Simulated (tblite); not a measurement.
# CH4Cl2OSSn (SMILES C[O][Sn]([SH])([Cl])[Cl]): GFN2-xTB

What is the energy difference between two shapes of CH4Cl2OSSn at GFN2-xTB? 

Program for the calculation: tblite 0.8.0.

2 further runs of the same task are left out: 2 set aside as unsound or not needed.

### 1 The system as given

CH4Cl2OSSn: 10 atoms, total charge 0, spin state singlet. As SMILES, `C[O][Sn]([SH])([Cl])[Cl]`. Geometry: a rough force-field guess. This is one conformer, not always the lowest.

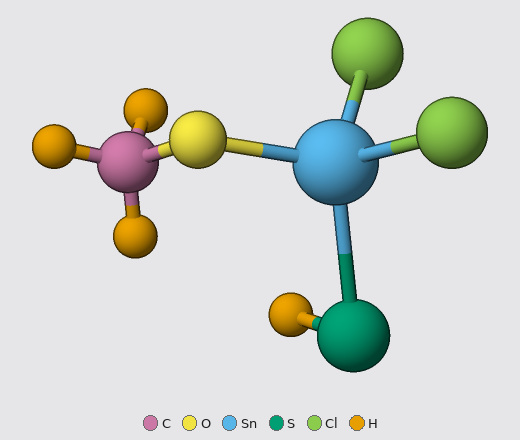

The structure, seen from a chosen angle (carbon pink, oxygen yellow, tin blue, sulfur teal, chlorine green, hydrogen amber).

### 2 Energy and one-electron properties at GFN2-xTB

script.py

```python
# GFN2-xTB single point with population analysis
import json
import numpy as np
from tblite.interface import Calculator
from tblite.interface import symbols_to_numbers

geometry = """
C     -0.130200    -1.274500     0.974700
O      0.691000    -0.161000     1.191300
Sn     0.324600     1.209000    -0.234700
S      0.825000     0.262000    -2.408200
Cl     1.816200     3.021900     0.083600
Cl    -1.870100     1.977900    -0.087700
H      0.007800    -1.991100     1.755100
H     -1.199300    -0.880400     1.013500
H      0.034200    -1.688400     0.022900
H     -0.416300    -0.526600    -2.307400
"""
lines = [l.split() for l in geometry.strip().splitlines()]
symbols = [l[0] for l in lines]
numbers = np.array(symbols_to_numbers(symbols))
positions = np.array([l[1:4] for l in lines], float) / 0.5291772

xtb = Calculator("GFN2-xTB", numbers, positions, charge=0, uhf=0)
xtb.set("verbosity", 0)
xtb.add("bond-orders")
xtb.add("molecular-multipoles")
result = xtb.singlepoint()

thr = 0.3
print(f"Energy: {result.get('energy') * 627.5095:.8f} kcal/mol")
eps = np.atleast_2d(result.get("orbital-energies")) * 27.211386
occ = np.atleast_2d(result.get("orbital-occupations"))
filled = occ.sum(axis=0) if eps.shape[0] == 1 else occ[0]
homo = np.nonzero(filled > 0.5)[0].max()
print("  MO   occupation   energy/eV")
for i in range(max(0, homo - 4), min(eps.shape[1], homo + 5)):
    print(f"{i + 1:4d} {filled[i]:10.4f} {eps[0, i]:12.4f}")
mu = result.get("dipole") * 2.541746
print(f"dipole: {np.linalg.norm(mu):.4f} D, components " + " ".join(f"{c:.4f}" for c in mu))
q = result.get("charges")
print("atom     charge    atomic energy/Eh")
for i, (s, e) in enumerate(zip(symbols, result.get("energies"))):
    print(f"{s:<2}{i + 1:<3} {q[i]:9.4f} {e:14.6f}")
bo = result.get("bond-orders")
bo = bo[..., 0] if bo.ndim == 3 else bo
print("Bond orders above {}:".format(thr))
for i in range(len(symbols)):
    for k in range(i):
        if bo[i, k] > thr:
            print(f"  {symbols[k]}{k + 1}-{symbols[i]}{i + 1}  {bo[i, k]:.3f}")
print("traceless quadrupole (xx xy yy xz yz zz, e bohr^2):", np.round(result.get("quadrupole"), 4))
out = {k: np.asarray(result.get(k)).tolist() for k in ("energy", "gradient", "charges", "dipole", "orbital-energies", "orbital-occupations", "bond-orders", "energies", "quadrupole")}
out.update(symbols=symbols, positions=(positions * 0.529177210903).tolist())
json.dump(out, open("results.json", "w"))
```

On the command line:

```
$ python script.py
```

The program printed:

```text
Energy: -14289.20518687 kcal/mol
  MO   occupation   energy/eV
  15     2.0000     -12.3878
  16     2.0000     -12.1680
  17     2.0000     -12.1040
  18     2.0000     -12.0201
  19     2.0000     -11.4050
  20     0.0000      -9.7117
  21     0.0000      -6.2491
  22     0.0000      -3.6393
  23     0.0000      -3.2865
dipole: 3.4952 D, components -1.9728 -2.8418 -0.4985
atom     charge    atomic energy/Eh
C 1      0.0512      -2.180048
O 2     -0.3757      -4.078409
Sn3      0.4972      -2.146903
S 4     -0.1758      -3.346276
Cl5     -0.1457      -4.585180
Cl6     -0.1430      -4.584728
H 7      0.0737      -0.476075
H 8      0.0258      -0.486393
H 9      0.0373      -0.487545
H 10     0.1549      -0.399741
Bond orders above 0.3:
  C1-O2  1.019
  O2-Sn3  0.669
  Sn3-S4  0.643
  Sn3-Cl5  0.831
  Sn3-Cl6  0.830
  C1-H7  0.958
  C1-H8  0.974
  C1-H9  0.981
  S4-H10  0.919
traceless quadrupole (xx xy yy xz yz zz, e bohr^2): [-1.6504 -1.6374  1.1001  1.193  -0.3647  0.5504]
```

Run time: 0.14 s. Hardware: 1 thread of Intel Xeon Platinum 8488C (Sapphire Rapids), shared host.

Atomic charges (e):

```
atom  Mulliken
  C1    +0.051
  O2    -0.376
 Sn3    +0.497
  S4    -0.176
 Cl5    -0.146
 Cl6    -0.143
  H7    +0.074
  H8    +0.026
  H9    +0.037
 H10    +0.155
```

### 3 The distorted shape at the same level

input.xyz

```xyz
10

C     -0.287566    -1.247982     0.974043
O      0.679560    -0.225131     1.192644
Sn     0.345999     0.972788    -0.244629
S      0.776226     0.247547    -2.504166
Cl     1.715120     3.028925    -0.052227
Cl    -1.704784     2.031713    -0.247065
H     -0.122354    -1.728331     1.759261
H     -1.232778    -0.908424     1.185918
H      0.026499    -1.779017     0.074152
H     -0.361825    -0.301410    -2.125809
```

calc.py

```python
"""GFN2-xTB solvation energies"""
import json
import numpy as np
from tblite.interface import Calculator
from tblite.interface import symbols_to_numbers

symbols = list(map(str, np.loadtxt("input.xyz", skiprows=2, usecols=0, dtype=str, ndmin=1)))
numbers = np.array(symbols_to_numbers(symbols))
positions = np.loadtxt("input.xyz", skiprows=2, usecols=(1, 2, 3), ndmin=2) / 0.529177210903

def energy(solvent=None):
    calc = Calculator("GFN2-xTB", numbers, positions, charge=0, uhf=0)
    calc.set("verbosity", 0)
    if solvent:
        calc.add("alpb-solvation", solvent)
    return calc.singlepoint()

res = energy()
solvents = ["aniline", "toluene", "phenol", "ethylacetate", "methanol", "acetonitrile", "octanol", "dmso"]
runs = [energy(s) for s in solvents]
print(f"gas phase: E = {res.get('energy'):.8f} Eh, dipole {np.linalg.norm(res.get('dipole')) * 2.541746:.3f} D")
print("solvent          dG(solv)/kJ/mol   dipole/D")
for s, x in zip(solvents, runs):
    print(f"{s:<14} {(x.get('energy') - res.get('energy')) * 2625.4996:12.4f} {np.linalg.norm(x.get('dipole')) * 2.541746:12.3f}")
out = {k: np.asarray(res.get(k)).tolist() for k in ("energy", "gradient", "charges", "dipole", "orbital-energies", "orbital-occupations")}
out.update(symbols=symbols, positions=(positions * 0.529177210903).tolist(), state_energies=[float(x.get("energy")) for x in runs], state_dipoles=[float(np.linalg.norm(x.get("dipole"))) for x in runs])
json.dump(out, open("results.json", "w"))
```

On the command line:

```
$ python calc.py
```

The program printed:

```text
gas phase: E = -22.71950911 Eh, dipole 5.449 D
solvent          dG(solv)/kJ/mol   dipole/D
aniline            -43.1585        6.419
toluene            -35.5761        6.051
phenol             -37.1718        6.591
ethylacetate       -41.5587        6.175
methanol           -46.4414        6.677
acetonitrile       -41.8141        6.367
octanol            -29.6374        6.213
dmso               -45.6251        6.346
```

Wall time 0.22 s (1 thread of Intel Xeon Platinum 8488C (Sapphire Rapids), shared host).

Atomic charges (e):

```csv
atom,Mulliken
C1,+0.022
O2,-0.359
Sn3,+0.510
S4,-0.208
Cl5,-0.216
Cl6,-0.139
H7,+0.097
H8,+0.061
H9,+0.052
H10,+0.180
```

### 4 Results

Level: GFN2-xTB.

| quantity | value |
| --- | --- |
| first shape: total energy | -22.77130 Eh |
| first shape: dipole moment | 3.50 D |
| first shape: HOMO energy | -11.41 eV |
| first shape: LUMO energy | -9.71 eV |
| first shape: HOMO–LUMO gap | 1.69 eV |
| first shape: largest force on an atom | 2.546 eV/Å |
| distorted shape: total energy | -22.71951 Eh |
| distorted shape: dipole moment | 5.45 D |
| distorted shape: HOMO energy | -11.46 eV |
| distorted shape: LUMO energy | -9.67 eV |
| distorted shape: HOMO–LUMO gap | 1.79 eV |
| distorted shape: largest force on an atom | 8.824 eV/Å |
| energy change with the atoms displaced | 1.409 eV |

In words: With the atoms displaced the energy rises by 1.41 eV (32 kcal/mol). The first shape isn't relaxed at this level, so the change isn't measured from a minimum. The largest force (first shape) is 2.55 eV/Å: the shape isn't a stationary point for this species at this level. Mulliken charges (first shape) run from -0.38 on O2 to +0.50 on Sn3.
